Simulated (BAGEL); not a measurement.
# SiH2BrClO (SMILES O[SiH](Cl)Br) at HF/STO-3G (density fitting with qzvpp-jkfit)

What is the energy change on altering one bond length of SiH2BrClO at HF/STO-3G (density fitting with qzvpp-jkfit)? 

The calculation is run with BAGEL 1.2.2.

33 further runs of the same task are left out: 3 that didn't finish, 30 set aside as unsound or not needed.

**1. Starting point**

SiH2BrClO: 6 atoms, total charge 0, spin state singlet. As SMILES, `O[SiH](Cl)Br`. Geometry: relaxed at PBE0-D4/def2-TZVP. This is one conformer, not always the lowest.

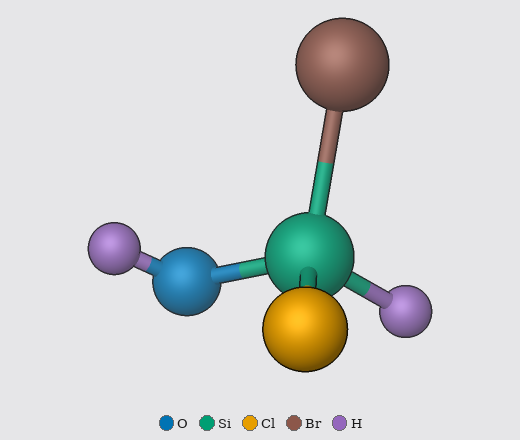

Viewed from a chosen angle; oxygen blue, silicon teal, chlorine amber, bromine brown, hydrogen purple.

**2. The energy at HF/STO-3G (density fitting with qzvpp-jkfit)**

The input, hf.json:

```json
{ "bagel" : [

{
  "title" : "molecule",
  "basis" : "sto-3g",
  "df_basis" : "qzvpp-jkfit",
  "angstrom" : "true",
  "geometry" : [
    { "atom" : "O", "xyz" : [    0.744800,    1.104600,   -0.213800 ] },
    { "atom" : "Si", "xyz" : [    0.036200,   -0.276800,    0.254900 ] },
    { "atom" : "Cl", "xyz" : [    0.318200,   -1.760100,   -1.119300 ] },
    { "atom" : "Br", "xyz" : [   -2.141300,   -0.005500,    0.511700 ] },
    { "atom" : "H", "xyz" : [    0.440300,    1.539800,   -1.012700 ] },
    { "atom" : "H", "xyz" : [    0.643900,   -0.666000,    1.533000 ] }
  ]
},
{
  "title" : "hf",
  "charge" : 0
},
{
  "title" : "print",
  "file" : "orbitals.molden",
  "orbitals" : "true"
}

]}
```

Run with:

```console
$ BAGEL_NUM_THREADS=1 BAGEL hf.json > hf.out
```

Output:

```text
* using 1 threads per process

  ===============================================================
  ===============================================================

  *** Geometry ***

  { "atom" : "O", "xyz" : [      1.407468,      2.087391,     -0.404023 ] },
  { "atom" : "Si", "xyz" : [      0.068408,     -0.523076,      0.481691 ] },
  { "atom" : "Cl", "xyz" : [      0.601311,     -3.326107,     -2.115170 ] },
  { "atom" : "Br", "xyz" : [     -4.046471,     -0.010393,      0.966973 ] },
  { "atom" : "H", "xyz" : [      0.832046,      2.909800,     -1.913726 ] },
  { "atom" : "H", "xyz" : [      1.216795,     -1.258558,      2.896950 ] },

  Number of auxiliary basis functions:      635

  Since a DF basis is specified, we compute 2- and 3-index integrals:
    o Being stored without compression. Storage requirement is 0.009 GB

  Number of basis functions:       43
  Number of electrons      :       76

    * METHOD: MOLECULE                             0.36

  *** RHF ***

  === Nuclear Repulsion ===
   409.7043590337

      * DIIS with orbital gradients will be used.

  === RHF iteration (sto-3g) ===
      0      -3359.87305563          0.01112395           0.07
      1      -3359.96948669          0.00264331           0.07
      2      -3359.97436712          0.00054183           0.07
      3      -3359.97467507          0.00009565           0.07
      4      -3359.97468892          0.00001598           0.07
      5      -3359.97468934          0.00000360           0.07
      6      -3359.97468937          0.00000079           0.07
      7      -3359.97468937          0.00000016           0.07
      8      -3359.97468937          0.00000004           0.08
      9      -3359.97468937          0.00000001           0.07
     10      -3359.97468937          0.00000000           0.07
    * SCF iteration converged.

    * Permanent dipole moment:
           (   -0.294439,    -0.636724,    -0.230609) a.u.

    * METHOD: HF                                   0.94

    * METHOD: PRINT                                0.01

  ===============================================================
```

Wall time 1.4 s (1 thread of Arm Neoverse V1, shared host); peak memory 0.099 GiB.

**3. The distorted shape at the same level**

The input, input.json:

```json
{ "bagel" : [

{
  "title" : "molecule",
  "basis" : "sto-3g",
  "df_basis" : "qzvpp-jkfit",
  "angstrom" : "true",
  "geometry" : [
    { "atom" : "O", "xyz" : [    0.897040,    0.887014,    0.185624 ] },
    { "atom" : "Si", "xyz" : [    0.188440,   -0.494386,    0.654324 ] },
    { "atom" : "Cl", "xyz" : [    0.470440,   -1.977686,   -0.719876 ] },
    { "atom" : "Br", "xyz" : [   -1.989060,   -0.223086,    0.911124 ] },
    { "atom" : "H", "xyz" : [    0.440300,    1.539800,   -1.012700 ] },
    { "atom" : "H", "xyz" : [    0.796140,   -0.883586,    1.932424 ] }
  ]
},
{
  "title" : "hf"
},
{
  "title" : "print",
  "file" : "orbitals.molden",
  "orbitals" : "true"
}

]}
```

Run with:

```console
$ BAGEL_NUM_THREADS=1 BAGEL input.json > input.out
```

Output:

```text
* using 1 threads per process

  ===============================================================
  ===============================================================

  *** Geometry ***

  { "atom" : "O", "xyz" : [      1.695160,      1.676214,      0.350779 ] },
  { "atom" : "Si", "xyz" : [      0.356100,     -0.934254,      1.236493 ] },
  { "atom" : "Cl", "xyz" : [      0.889003,     -3.737285,     -1.360368 ] },
  { "atom" : "Br", "xyz" : [     -3.758779,     -0.421571,      1.721775 ] },
  { "atom" : "H", "xyz" : [      0.832046,      2.909800,     -1.913726 ] },
  { "atom" : "H", "xyz" : [      1.504487,     -1.669736,      3.651752 ] },

  Number of auxiliary basis functions:      635

  Since a DF basis is specified, we compute 2- and 3-index integrals:
    o Being stored without compression. Storage requirement is 0.009 GB

  Number of basis functions:       43
  Number of electrons      :       76

    * METHOD: MOLECULE                             0.36

  *** RHF ***

  === Nuclear Repulsion ===
   407.2582830933

      * DIIS with orbital gradients will be used.

  === RHF iteration (sto-3g) ===
      0      -3359.72471992          0.01336235           0.07
      1      -3359.83619755          0.00562801           0.07
      2      -3359.85360089          0.00107936           0.07
      3      -3359.85447623          0.00022457           0.07
      4      -3359.85455001          0.00002812           0.07
      5      -3359.85455115          0.00000453           0.07
      6      -3359.85455118          0.00000102           0.07
      7      -3359.85455118          0.00000036           0.07
      8      -3359.85455118          0.00000012           0.07
      9      -3359.85455118          0.00000005           0.07
     10      -3359.85455118          0.00000002           0.07
     11      -3359.85455118          0.00000001           0.07
    * SCF iteration converged.

    * Permanent dipole moment:
           (   -0.327758,    -0.633966,    -0.276904) a.u.

    * METHOD: HF                                   1.02

    * METHOD: PRINT                                0.01

  ===============================================================
```

It took 1.5 s on 1 thread of Arm Neoverse V1, shared host; peak memory 0.099 GiB.

**4. Summary of results**

Level: HF/STO-3G (density fitting with qzvpp-jkfit).

| quantity | value |
| --- | --- |
| first shape: total energy | -3359.97469 Eh |
| first shape: dipole moment | 1.88 D |
| first shape: HOMO energy | -9.10 eV |
| first shape: LUMO energy | 7.80 eV |
| first shape: HOMO–LUMO gap | 16.90 eV |
| distorted shape: total energy | -3359.85455 Eh |
| distorted shape: dipole moment | 1.95 D |
| distorted shape: HOMO energy | -9.06 eV |
| distorted shape: LUMO energy | 6.33 eV |
| distorted shape: HOMO–LUMO gap | 15.39 eV |
| energy change with the O1–H5 bond stretched from 0.959 to 1.439 Å | 3.269 eV |

In words: With the O1–H5 bond stretched from 0.959 to 1.439 Å the energy rises by 3.27 eV (75 kcal/mol). The first shape isn't relaxed at this level, so the change isn't measured from a minimum. The minimal basis adds a large error of its own.
